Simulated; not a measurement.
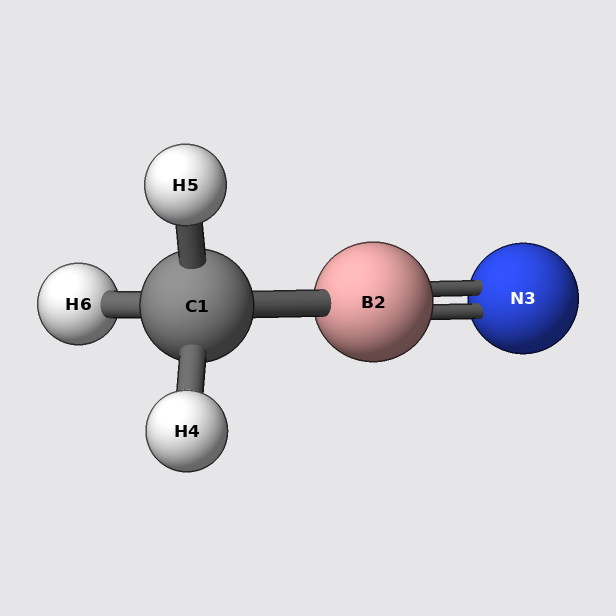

The questions are on Mulliken charges. Charge 0, doublet. The geometry was computed by an optimisation with PBE0-D4/def2-TZVP. No frequency run is at hand to confirm it as a minimum. Properties computed with UKS PBE0-D4/def2-TZVP.

Give the Mulliken charges atom by atom.

```json
{"atom": "C1", "value (e)": "−0.40"}
{"atom": "B2", "value (e)": "−0.03"}
{"atom": "N3", "value (e)": "−0.08"}
{"atom": "H4", "value (e)": "0.17"}
{"atom": "H5", "value (e)": "0.17"}
{"atom": "H6", "value (e)": "0.17"}
```

Mulliken values depend strongly on the basis set and can even reverse the polarity of a bond.

Run time: the PBE0-D4/def2-TZVP relaxation behind this (6 atoms in its input) took 2.1 min of wall time on 2 threads of Arm Neoverse N1. The host was shared, and the program was a development build.
